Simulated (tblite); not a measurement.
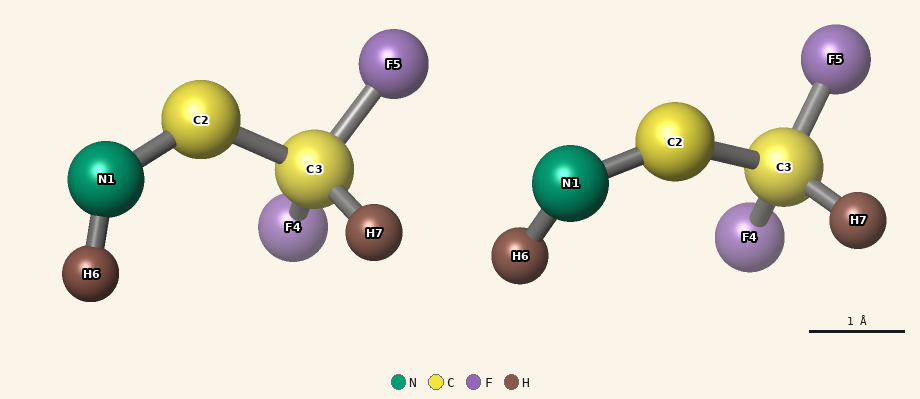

Two geometries of C2H2F2N (multiplicity 2), drawn at one scale. One is the start of a relaxation, the other its converged end. The picture is a ball-and-stick view, seen at a tilt.

Method: tblite 0.8.0, GFN2-xTB geometry optimisation, gas phase. 

Which of the two is the end point?

Answer. The right one is the relaxed one. Over 40 geometry steps the energy falls by 8.93 kcal/mol. H6 moves most after the best rigid fit: 0.50 Å. By element the largest moves are H 0.50 Å, C 0.40 Å, F 0.28 Å, N 0.10 Å. Some distances before and after: C3–F5 1.408 → 1.348 Å, N1–C2 1.268 → 1.209 Å, C2–C3 1.452 → 1.478 Å, C3–F4 1.395 → 1.372 Å. Bond angles that change, for instance: N1–C2–C3 129.0° → 139.5°, C2–C3–H7 116.0° → 109.9°, C2–C3–F5 106.3° → 112.3°. Groups turn about C2–C3 by about 45°. The run took 0.11 s on 1 thread of Intel(R) Xeon(R) CPU @ 2.60GHz, with other jobs on the host.
